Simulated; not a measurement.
# interstitial Ga in Si: molecular dynamics, part 2 of 3

Purpose: to see whether the interstitial stays in its void or moves on. The start is relaxed first. Runs: 300 steps of 2 fs under a Langevin thermostat at 600 K; 200 steps of 2 fs under a Langevin thermostat at 840 K. The host cell (diamond) has 16 atoms; the extra atom is the last.

DFT PBE, plane waves, PAW, scalar-relativistic, collinear spin.

## 4. Run 1

300 steps of 2 fs under a Langevin thermostat at 600 K, from the relaxed start.

File input.yaml:

```yaml
crystal:
  lattice:
    - [0.0, 5.43, 5.43]
    - [5.43, 0.0, 5.43]
    - [5.43, 5.43, 0.0]
  atoms:
    - { symbol: Si, position: [0.00121975, 0.00133924, -0.00378706] }
    - { symbol: Si, position: [0.12223375, 0.12226213, 0.12775016] }
    - { symbol: Si, position: [0.00118972, 0.00131012, 0.50122463] }
    - { symbol: Si, position: [0.12510878, 0.1247719, 0.62502882] }
    - { symbol: Si, position: [-0.01443604, 0.50469628, 0.00484659] }
    - { symbol: Si, position: [0.12210075, 0.62788498, 0.12791386] }
    - { symbol: Si, position: [0.00133502, 0.49595273, 0.50136905] }
    - { symbol: Si, position: [0.12213366, 0.62784997, 0.62213391] }
    - { symbol: Si, position: [0.50442402, -0.0132119, 0.00437564] }
    - { symbol: Si, position: [0.62774328, 0.12227352, 0.12773851] }
    - { symbol: Si, position: [0.49629414, 0.00130128, 0.50121558] }
    - { symbol: Si, position: [0.62770595, 0.12230882, 0.62228023] }
    - { symbol: Si, position: [0.50487818, 0.50466965, 0.00481758] }
    - { symbol: Si, position: [0.62464458, 0.6257339, 0.12491435] }
    - { symbol: Si, position: [0.5047814, 0.50458316, 0.48586807] }
    - { symbol: Si, position: [0.62787222, 0.62783888, 0.62214473] }
    - { symbol: Ga, position: [0.37425724, 0.37649764, 0.87484806] }
magnetization:
  spin_polarized: true
basis:
  ecutwfc: 420.0
kpoints:
  mp_grid: { grid: [2, 2, 2] }
hamiltonian:
  xc: pbe
  pseudopotentials: { kind: paw, paw: { folder: soft_1 } }
scf:
  occupations: { method: fermi_dirac, width: 0.02 }
  lower_state_search: "off"
md:
  timestep: 2
  n_steps: 300
  ensemble: nvt_langevin
  temperature: 600.0
  initial_velocities: maxwell_boltzmann
  seed: 502662
  friction: 0.05
```

Command:

```console
$ dft run input.yaml --threads 2 --pin off --max-ram 5120MiB --backend cpu --events-out ev --progress --plain --runs-dir out
```

Standard output, shortened:

```text
Warning: md: disabling space-group detection — thermal motion breaks the input geometry's symmetry, so no spatial operation reduces the k-mesh or symmetrises the density; time reversal is kept, so that k and −k are solved as one point where they differ and the mesh holds both, and exact [...]
Warning: RAYON_NUM_THREADS=2 ignored (pool sized by the plan → 2); use --threads N
[...]
Pseudopotentials: kind: paw
Pseudopotential: Si, paw, valence charge 4, recommended cutoff 420 eV (normal), <dir>
Pseudopotential: Ga, paw, valence charge 13, recommended cutoff 420 eV (normal), <dir>
Functional definition: PBE
[...]
md step     3: t =     6.00 fs  T =   708.5 K  F+E_penalty+E_count = -13951.78087652 eV  E_kin = 1.556955 eV  (6 SCF iters)
[...]
md step     6: t =    12.00 fs  T =   495.8 K  F+E_penalty+E_count = -13951.37446807 eV  E_kin = 1.089388 eV  (7 SCF iters)
[...]
md step     9: t =    18.00 fs  T =   490.1 K  F+E_penalty+E_count = -13950.92772713 eV  E_kin = 1.076927 eV  (6 SCF iters)
md step    10: t =    20.00 fs  T =   496.6 K  F+E_penalty+E_count = -13950.79579942 eV  E_kin = 1.091174 eV  (5 SCF iters)
md step    11: t =    22.00 fs  T =   507.3 K  F+E_penalty+E_count = -13950.71912148 eV  E_kin = 1.114857 eV  (5 SCF iters)
```

## 5. More of the same log: dynamics from the start

Output, continued, shortened:

```text
md step    12: t =    24.00 fs  T =   485.9 K  F+E_penalty+E_count = -13950.69994829 eV  E_kin = 1.067688 eV  (6 SCF iters)
[...]
md step    30: t =    60.00 fs  T =   379.4 K  F+E_penalty+E_count = -13950.84982081 eV  E_kin = 0.833730 eV  (7 SCF iters)
[...]
md step    48: t =    96.00 fs  T =   412.4 K  F+E_penalty+E_count = -13950.63081938 eV  E_kin = 0.906230 eV  (6 SCF iters)
[...]
  atom   3  Si     1.92798790     0.83130296    -0.48144176
  atom   4  Si    -1.00193817    -0.57479089     0.00359734
  atom   5  Si     0.47755731    -0.00757681    -0.45012708
  atom   6  Si     0.82056805    -0.00812082     0.34449613
  atom   7  Si    -1.04770054     0.77046656    -0.02722954
  atom   8  Si     0.16174270     0.07735814     0.45220148
[...]
--- MD trajectory: 300 steps, t = 0.0 → 600.0 fs ---
  final state: T = 728.0 K   F+E_penalty+E_count = -13950.66657217 eV   E_kin = 1.599772 eV
```

It took 17 min on 2 threads of Arm Neoverse V2, shared host; peak memory 0.69 GiB.

## 6. The trajectory

One step in 16; energies are changes from step 0; msd is the mean square displacement from the start, the centre of mass held:

```csv
time (fs),T (K),potential energy change (meV/atom),msd Si (Å²),msd Ga (Å²)
0.0,565,0.0,0.000,0.000
32.0,589,60.2,0.018,0.003
64.0,502,63.7,0.024,0.012
96.0,412,78.2,0.032,0.010
128.0,622,57.4,0.026,0.005
160.0,555,64.5,0.036,0.003
192.0,717,79.0,0.046,0.055
224.0,487,67.1,0.045,0.047
256.0,594,77.2,0.050,0.063
288.0,893,78.7,0.053,0.075
320.0,615,79.7,0.061,0.023
352.0,722,89.6,0.061,0.035
384.0,483,94.7,0.073,0.019
416.0,464,98.0,0.073,0.012
448.0,533,60.7,0.059,0.019
480.0,441,71.1,0.067,0.008
512.0,468,96.4,0.061,0.020
544.0,648,113.8,0.049,0.027
576.0,565,85.2,0.040,0.026
600.0,728,76.1,0.036,0.021
```

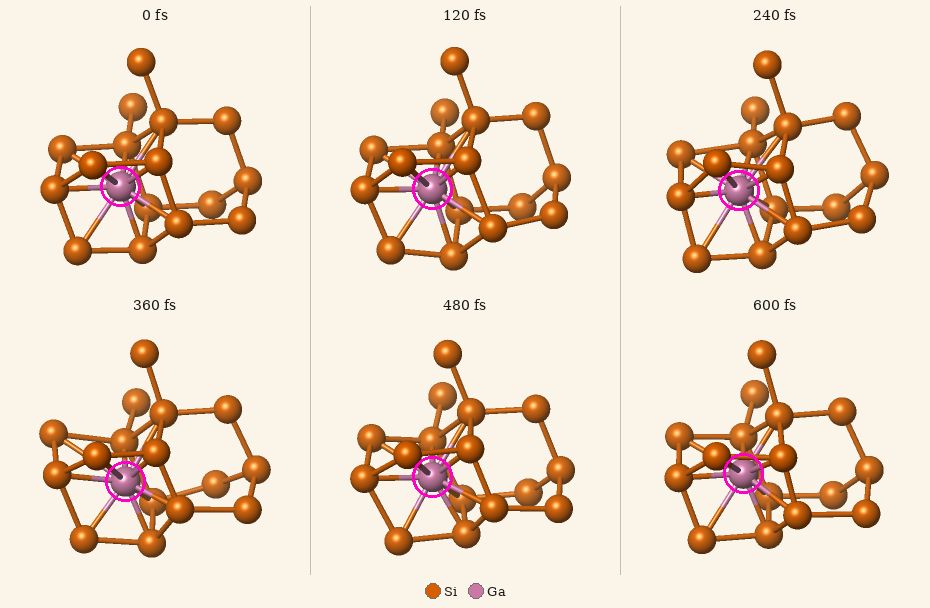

Six frames of the run, seen slightly off an axis. Each atom of the cell is drawn once, at one copy chosen for all pictures, so bonds across the cell's faces may be missing. Atoms are followed across the cell's faces. Sticks are the contacts of the first frame, kept unless stretched by 40 %.

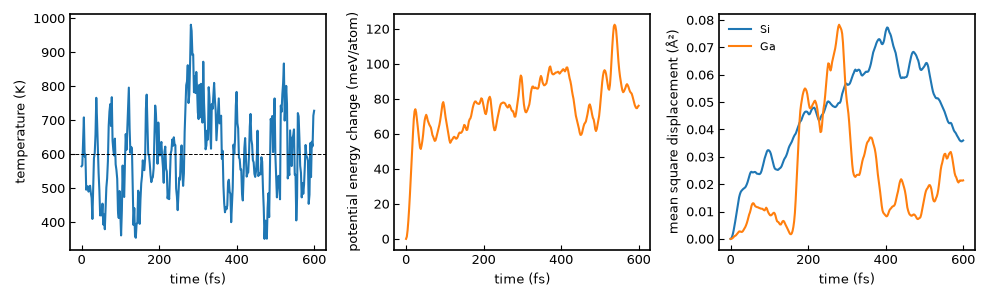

Time series of the run, each on its own scale. The dashed line is the set temperature.

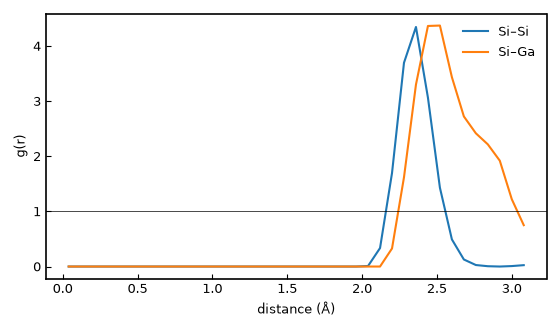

Pair distribution functions over the second half of the run, in bins of 0.08 Å, lightly smoothed, out to 3.1 Å.

First peaks of g(r) that rise above 1 (not always the tallest), and, where a minimum follows, the mean number of second-named atoms round a first-named one up to the next minimum:

| pair | peak (Å) | height | minimum (Å) | neighbours |
| --- | --- | --- | --- | --- |
| Si–Si | 2.36 | 4.3 | - | - |
| Si–Ga | 2.52 | 4.4 | - | - |

## 7. Snapshots as a file

Positions (Å) and forces (eV/Å):

```xyz
17
Lattice="0.000 5.430 5.430 5.430 0.000 5.430 5.430 5.430 0.000" Properties=species:S:1:pos:R:3:forces:R:3 pbc="T T T" time_fs=100.0 T=430 dE=1.2378
Si    0.078    0.006    0.019   -0.668   -1.275   -0.472
Si    1.369    1.266    1.374   -0.056    0.705    0.265
Si    2.724    2.520   -0.034   -0.050    0.464   -0.047
Si    4.120    3.865    1.244    0.632    0.931    0.411
Si    2.699    0.003    2.817    1.320   -0.838   -1.012
Si    4.172    1.340    4.079    1.289   -0.549   -0.690
Si    5.545    2.757    2.794   -0.671    0.638    0.371
Si    6.831    4.114    4.260   -0.692   -1.057    0.126
Si    0.059    2.760    2.769   -1.100    0.431   -1.246
Si    1.444    4.143    4.004    0.583    0.648    0.173
Si    2.879    5.418    2.547   -0.647   -0.592    0.134
Si    4.120    6.703    4.025   -0.273    0.070   -0.116
Si    2.831    2.664    5.243   -1.053    1.423    2.481
Si    3.873    4.030    6.944    0.404   -1.577   -0.470
Si    5.175    5.324    5.625    1.103    0.400   -0.032
Si    6.709    6.775    6.930    0.973   -0.565   -1.462
Ga    6.754    6.653    4.102   -1.093    0.743    1.585
17
Lattice="0.000 5.430 5.430 5.430 0.000 5.430 5.430 5.430 0.000" Properties=species:S:1:pos:R:3:forces:R:3 pbc="T T T" time_fs=200.0 T=636 dE=1.2905
Si    0.181   -0.010   -0.133   -1.088   -0.550   -0.387
Si    1.338    1.252    1.345   -0.535    0.093    0.829
Si    2.604    2.720    0.238    0.713    0.748   -1.233
Si    4.211    4.055    1.237   -0.454    1.025    0.576
Si    2.776   -0.122    2.628    0.993   -0.565    0.239
Si    4.025    1.398    4.185    0.038   -0.983   -0.099
Si    5.232    2.881    2.943    1.010   -0.261   -0.624
Si    6.697    4.167    4.304    0.841   -1.907   -0.930
Si   -0.123    2.677    2.717    1.250   -0.700    1.447
Si    1.520    4.051    3.957   -0.133    0.342   -0.709
Si    2.833    5.589    2.550    0.058   -1.527    0.563
Si    3.915    6.771    4.240    0.161    0.435   -0.458
Si    2.566    2.648    5.522   -0.166   -0.010    0.769
Si    4.088    3.846    6.822   -1.501    1.078   -1.220
Si    5.289    5.380    5.574   -0.977    0.392    0.885
Si    6.534    6.735    7.021    0.199    1.243   -0.342
Ga    6.769    6.586    3.942   -0.408    1.147    0.692
17
Lattice="0.000 5.430 5.430 5.430 0.000 5.430 5.430 5.430 0.000" Properties=species:S:1:pos:R:3:forces:R:3 pbc="T T T" time_fs=300.0 T=724 dE=1.4970
Si    0.157   -0.211   -0.001   -0.048   -0.126    0.250
Si    1.431    1.372    1.263   -1.068    0.844   -0.460
Si    2.955    2.844    0.153   -1.514   -1.501   -1.284
Si    4.272    3.897    1.553    1.895    0.521    0.680
Si    2.663    0.090    2.667    0.226   -1.627    0.453
Si    4.089    1.084    4.157    0.013   -0.043    1.050
Si    5.531    2.463    3.117   -0.585    0.980   -1.238
Si    6.718    4.007    4.299    1.526   -0.040   -0.153
Si   -0.225    2.691    2.673    0.720   -0.338   -0.601
Si    1.388    3.989    3.812   -0.288   -0.757    1.792
Si    2.934    5.265    2.784   -0.697    1.210   -0.730
Si    4.139    6.621    4.237   -1.346    0.982    0.066
Si    2.712    2.512    5.474   -0.343    0.855   -0.243
Si    3.815    4.025    6.879    0.024   -0.518   -0.649
Si    5.355    5.277    5.699   -0.242   -0.316    1.107
Si    6.751    6.729    6.998    1.266   -0.882   -0.091
Ga    6.585    6.609    4.081    0.461    0.758    0.051
17
Lattice="0.000 5.430 5.430 5.430 0.000 5.430 5.430 5.430 0.000" Properties=species:S:1:pos:R:3:forces:R:3 pbc="T T T" time_fs=400.0 T=784 dE=1.6252
Si   -0.012    0.003    0.011    0.273    0.469    0.099
Si    1.447    1.535    1.084   -0.360   -0.895    1.061
Si    3.134    2.566   -0.066   -0.263    0.415    0.517
Si    4.288    3.953    1.376   -0.637    0.074    1.018
Si    2.521   -0.272    2.502    0.152   -0.539   -0.417
Si    4.026    0.965    3.860    0.063    0.529    0.142
Si    5.441    2.280    2.602    1.151    1.114    0.496
Si    6.915    3.603    4.211   -1.100    0.324   -1.607
Si    0.193    2.653    2.854   -1.056    0.466   -1.390
Si    1.390    4.168    4.157   -0.118   -0.870    0.519
Si    2.689    5.310    2.752    2.531   -0.479   -0.220
Si    4.247    6.532    4.084   -0.057   -1.077   -0.345
Si    2.837    2.640    5.253    0.161   -0.647    0.212
Si    4.016    3.682    6.886    0.323    0.481    0.423
Si    5.492    4.933    5.603    0.425    0.901   -0.132
Si    7.046    6.573    6.735   -1.560    0.596   -1.145
Ga    6.820    6.496    4.052    0.072   -0.864    0.769
17
Lattice="0.000 5.430 5.430 5.430 0.000 5.430 5.430 5.430 0.000" Properties=species:S:1:pos:R:3:forces:R:3 pbc="T T T" time_fs=500.0 T=598 dE=1.2634
Si    0.022   -0.058   -0.172   -0.614   -0.043    1.437
Si    1.375    1.282    1.222   -0.162    0.187   -0.042
Si    2.914    2.607    0.039   -0.357    0.104    0.162
Si    4.248    3.992    1.431   -0.556    0.581   -0.753
Si    2.535   -0.421    2.483    0.440    0.213   -0.208
Si    3.946    1.036    3.858    0.098   -0.608    0.252
Si    5.286    2.256    2.528    1.362    0.822   -0.078
Si    6.822    3.497    3.881   -0.526    0.642    1.044
Si   -0.015    2.647    2.769   -0.579    0.406   -1.458
Si    1.349    3.962    4.121    1.361    0.165   -0.808
Si    2.887    5.371    2.850    0.318   -1.180    0.540
Si    4.291    6.637    4.251   -0.415   -0.756    0.392
Si    2.878    2.599    5.302   -0.896   -0.806    0.368
Si    4.074    3.884    6.676    0.617   -0.242    0.950
Si    5.672    5.031    5.600    0.551    0.463   -1.337
Si    7.029    6.580    6.875   -0.451    0.550   -1.339
Ga    6.830    6.557    3.902   -0.192   -0.497    0.878
17
Lattice="0.000 5.430 5.430 5.430 0.000 5.430 5.430 5.430 0.000" Properties=species:S:1:pos:R:3:forces:R:3 pbc="T T T" time_fs=600.0 T=728 dE=1.2932
Si   -0.123   -0.230   -0.234    0.847    0.027    0.232
Si    1.393    1.150    1.064   -1.481   -0.987    0.797
Si    2.748    2.491   -0.049    1.928    0.831   -0.481
Si    4.126    3.983    1.342   -1.002   -0.575    0.004
Si    2.660   -0.383    2.417    0.478   -0.008   -0.450
Si    3.903    1.151    3.922    0.821   -0.008    0.344
Si    5.372    2.444    2.635   -1.048    0.770   -0.027
Si    6.857    3.671    3.876    0.162    0.077    0.452
Si    0.090    2.484    2.626   -0.903   -0.317   -0.820
Si    1.409    3.735    4.033   -0.201    1.101    0.761
Si    2.713    5.248    2.831   -0.268   -0.196   -1.564
Si    4.171    6.495    4.044    0.182    0.602    0.903
Si    2.678    2.587    5.681    0.970    0.554   -1.762
Si    4.204    3.885    6.693    0.432   -0.554    0.535
Si    5.666    5.060    5.407   -0.956    0.360   -0.458
Si    6.732    6.681    6.749    0.390   -2.234    1.274
Ga    6.947    6.458    3.937   -0.349    0.555    0.260
```

Reading of run 1. Against a set 600 K the second half averages 608 K with a spread of 114 K (in equilibrium 17 atoms would scatter by about 119 K, over a far longer run). The farthest move is 0.53 Å, against a mean nearest distance of 2.3 Å at the start: no atom has changed site so far. The interstitial Ga17 strays up to 0.32 Å from where this run began and ends 0.17 Å from it (the host's drift taken out), so it has kept its site.

## 8. Run 2

200 steps of 2 fs under a Langevin thermostat at 840 K, starting from the last frame of an earlier run, with new velocities.

File input.yaml:

```yaml
crystal:
  lattice:
    - [0.0, 5.43, 5.43]
    - [5.43, 0.0, 5.43]
    - [5.43, 5.43, 0.0]
  atoms:
    - { symbol: Si, position: [-0.03143232, -0.01170768, -0.01087766] }
    - { symbol: Si, position: [0.0756049, 0.12035853, 0.13616462] }
    - { symbol: Si, position: [-0.02818527, 0.01909137, 0.48700042] }
    - { symbol: Si, position: [0.11044835, 0.13671534, 0.62316499] }
    - { symbol: Si, position: [-0.05774097, 0.50279208, -0.01284997] }
    - { symbol: Si, position: [0.10769548, 0.61450982, 0.10431246] }
    - { symbol: Si, position: [-0.02705281, 0.51229451, 0.477067] }
    - { symbol: Si, position: [0.06355822, 0.65019448, 0.61257191] }
    - { symbol: Si, position: [0.46220894, 0.02134729, -0.00482622] }
    - { symbol: Si, position: [0.58552358, 0.15723353, 0.10225591] }
    - { symbol: Si, position: [0.49409636, 0.02721985, 0.47242544] }
    - { symbol: Si, position: [0.58642592, 0.15828609, 0.60977639] }
    - { symbol: Si, position: [0.51479041, 0.53144495, -0.03827527] }
    - { symbol: Si, position: [0.58686527, 0.6456932, 0.12858011] }
    - { symbol: Si, position: [0.44209774, 0.55373159, 0.48979449] }
    - { symbol: Si, position: [0.61678287, 0.62612564, 0.61367396] }
    - { symbol: Ga, position: [0.31758604, 0.40752272, 0.87175898], spin: 1.0 }
magnetization:
  spin_polarized: true
basis:
  ecutwfc: 420.0
kpoints:
  mp_grid: { grid: [2, 2, 2] }
hamiltonian:
  xc: pbe
  pseudopotentials: { kind: paw, paw: { folder: soft_1 } }
scf:
  occupations: { method: fermi_dirac, width: 0.02 }
  lower_state_search: "off"
  convergence: { dr2_threshold: 0.1 }
  max_iter: 76
md:
  timestep: 2
  n_steps: 200
  ensemble: nvt_langevin
  temperature: 840.0
  initial_velocities: maxwell_boltzmann
  seed: 21696
  friction: 0.05
```

Command:

```console
$ dft run input.yaml --threads 2 --pin off --max-ram 5120MiB --backend cpu --events-out ev --progress --plain --runs-dir out
```

Standard output, shortened:

```text
Warning: md: disabling space-group detection — thermal motion breaks the input geometry's symmetry, so no spatial operation reduces the k-mesh or symmetrises the density; time reversal is kept, so that k and −k are solved as one point where they differ and the mesh holds both, and exact [...]
Warning: scf.convergence.dr2_threshold = 1e-1 eV is looser than this run's default, which is 1e-7 eV or tighter. The error in the forces grows as the threshold's square root, so leave the key out unless less accurate forces are enough
Warning: RAYON_NUM_THREADS=2 ignored (pool sized by the plan → 2); use --threads N
[...]
Pseudopotentials: kind: paw
[...]
k-points: 8
[...]
Starting moments: Σ|m| = 1 μB on 1 of 17 sites
[...]
SCF iter   1: F=—  HF=-13952.126501 eV  |F-HF|=—  |Δ(HF+E_count)|=         —  Δρ=3.53e-2 (↑3.53e-2 ↓3.34e-2)  dr2=6.41e0  dr2_m=1.92e0  M=0.163 μB ∫|m|=0.176 μB  β_m=0.30  ethr=3.10e-3  ⟨swp⟩=8.8  Hψ=4870  notcnv=0  defer=44
[...]
spin=Collinear: Kerker preconditioning applied to the charge; magnetization (m = ρ↑ − ρ↓) channel mixes plain (no charge-response kernel on spin).
[...]
spin-set hold released at iteration 7 (site moments contracting): the magnetisation degrees of freedom join the quasi-Newton model from the next iteration; the mixer history was flushed
[...]
SCF iter  16: F=-13950.666572 eV  HF=-13950.666572 eV  |F-HF|=1.76e-10  |Δ(HF+E_count)|=   1.87e-8  Δρ=1.39e-7 (↑1.39e-7 ↓1.34e-7)  dr2=1.12e-10  dr2_m=3.71e-11  M=0.000 μB ∫|m|=0.000 μB  ethr=1.82e-12  ⟨swp⟩=1.0  Hψ=2851  notcnv=0
```

## 9. More of the same log: dynamics from the last frame of the run before

The log, continued, shortened:

```text
WARN: the starting moments were not kept: the SCF closed with an absolute magnetisation of 1.0e-4 μB, where they sum to 1 μB in size (1 site). That is at most 0.1 of that sum. Measured as dr2_m measures the in/out step, that magnetisation stands 1.9e-10 eV from none, at or under the [...]
md step     0: t =     0.00 fs  T =   790.6 K  F+E_penalty+E_count = -13950.66657203 eV  E_kin = 1.737254 eV  (16 SCF iters)
[...]
md step    10: t =    20.00 fs  T =   712.0 K  F+E_penalty+E_count = -13950.38979704 eV  E_kin = 1.564508 eV  (8 SCF iters)
[...]
--- Forces (eV/Å), atoms counted from 1 ---
  atom   1  Si     1.11295539     0.66882937     0.41499393
  atom   2  Si    -0.88380973     0.12425042    -0.54568199
  atom   3  Si    -0.39599089     0.69485255     0.05471876
  atom   4  Si    -0.17382736    -1.08841478    -0.47290745
  atom   5  Si     1.18239077     0.42802962    -0.10290451
  atom   6  Si    -0.13622814    -0.28699577    -0.16353486
  atom   7  Si    -0.73650677     1.17744406     0.35188430
  atom   8  Si    -0.19076455    -0.12912848     1.49160757
[...]
--- MD trajectory: 200 steps, t = 0.0 → 400.0 fs ---
  final state: T = 771.8 K   F+E_penalty+E_count = -13950.30439592 eV   E_kin = 1.696066 eV
```

It took 35 min on 2 threads of Arm Neoverse V2, shared host; peak memory 0.74 GiB.

## 10. The trajectory

One step in 11; energies are changes from step 0; msd is the mean square displacement from the start, the centre of mass held:

| time (fs) | T (K) | potential energy change (meV/atom) | msd Ga (Å²) | msd Si (Å²) |
| --- | --- | --- | --- | --- |
| 0.0 | 791 | 0.0 | 0.000 | 0.000 |
| 22.0 | 852 | 15.1 | 0.005 | 0.013 |
| 44.0 | 871 | 33.1 | 0.055 | 0.036 |
| 66.0 | 919 | 54.0 | 0.090 | 0.038 |
| 88.0 | 1364 | 27.8 | 0.039 | 0.043 |
| 110.0 | 861 | 37.6 | 0.019 | 0.065 |
| 132.0 | 952 | 17.5 | 0.024 | 0.069 |
| 154.0 | 747 | 37.3 | 0.055 | 0.093 |
| 176.0 | 1098 | 18.8 | 0.090 | 0.117 |
| 198.0 | 1181 | 41.2 | 0.121 | 0.133 |
| 220.0 | 684 | 45.5 | 0.115 | 0.121 |
| 242.0 | 926 | 34.2 | 0.143 | 0.109 |
| 264.0 | 632 | 14.6 | 0.159 | 0.111 |
| 286.0 | 927 | 6.0 | 0.167 | 0.100 |
| 308.0 | 699 | 7.2 | 0.249 | 0.101 |
| 330.0 | 727 | 39.4 | 0.302 | 0.098 |
| 352.0 | 865 | 25.5 | 0.344 | 0.090 |
| 374.0 | 821 | 29.3 | 0.299 | 0.083 |
| 396.0 | 944 | 24.4 | 0.234 | 0.088 |
| 400.0 | 772 | 21.3 | 0.216 | 0.088 |

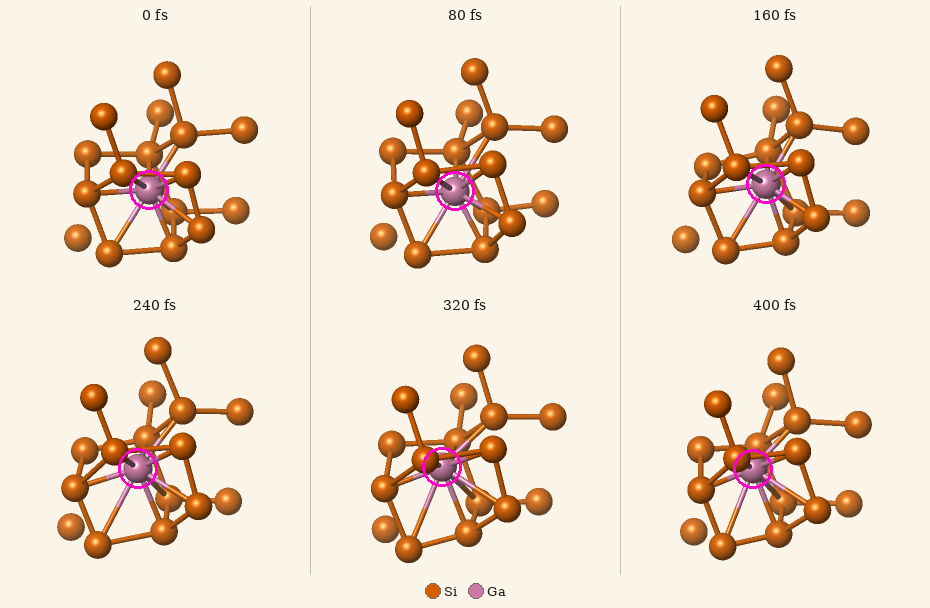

Six frames of the run, seen slightly off an axis. Each atom of the cell is drawn once, at one copy chosen for all pictures, so bonds across the cell's faces may be missing. Atoms are followed across the cell's faces. Sticks are the contacts of the first frame, kept unless stretched by 40 %.

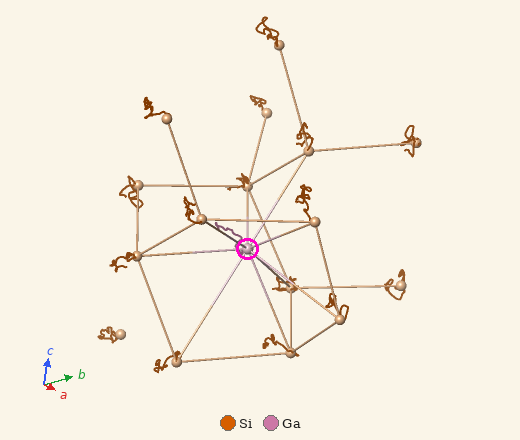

The track of every atom over the whole run, drawn from its starting place (pale balls).

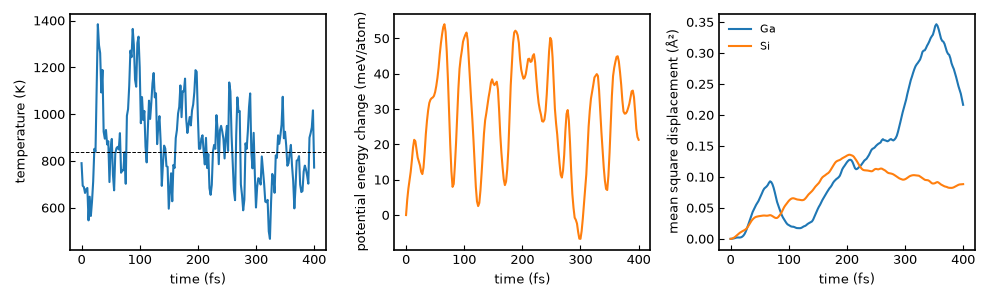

Traces against time; each panel has its own scale. The dashed line is the set temperature.

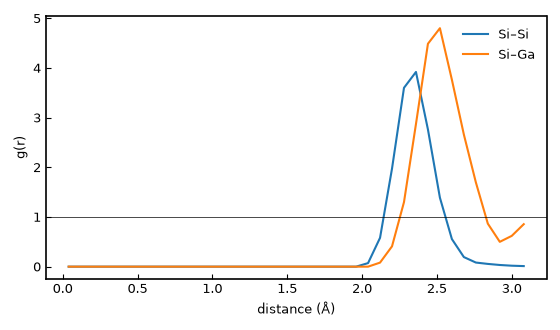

Pair distribution functions over the second half of the run, in bins of 0.08 Å, lightly smoothed, out to 3.1 Å.

First peaks of g(r) that rise above 1 (not always the tallest), and, where a minimum follows, the mean number of second-named atoms round a first-named one up to the next minimum:

```csv
pair,peak (Å),height,minimum (Å),neighbours
Si–Si,2.36,3.9,-,-
Si–Ga,2.52,4.8,-,-
```

[end of part 2 of 3]
